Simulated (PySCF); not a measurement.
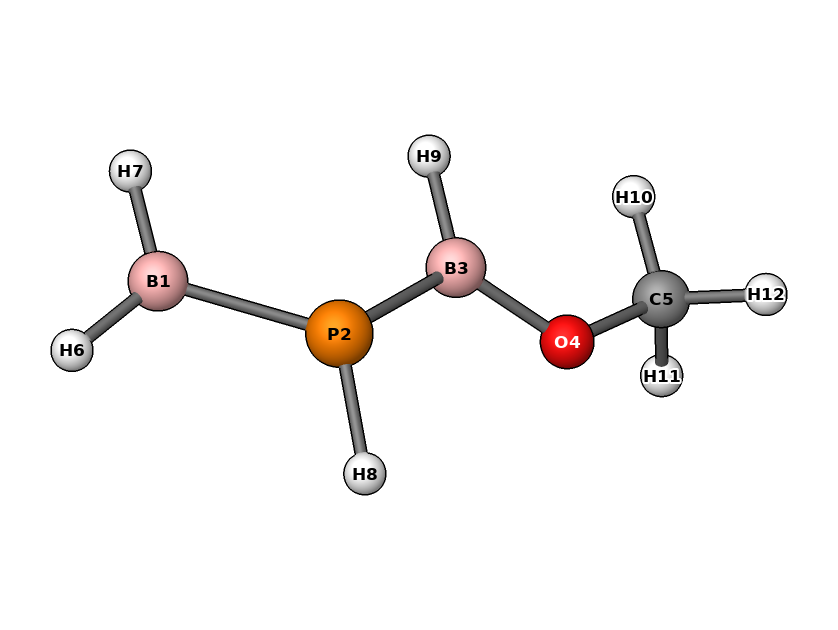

The questions are on isotropic NMR shieldings of the B atoms. Computed geometry: PBE0-D3(BJ)/def2-SVP optimisation. No frequency run is at hand to confirm it as a minimum. Properties computed with GIAO PBE0/pcSseg-1 NMR shielding, non-relativistic, IEF-PCM chloroform (PySCF 2.14.0).

Give the isotropic NMR shieldings of the B atoms atom by atom.

| atom | σ (ppm) |
| --- | --- |
| B1 | 32.4 |
| B3 | 53.5 |

Cost: the PBE0/pcSseg-1 NMR shielding run behind this (12 atoms in its input) took 14 s (wall time) on one thread of Intel Xeon Platinum 8259CL, with a peak memory of 0.71 GiB. The host was shared with other jobs, which can slow a run.
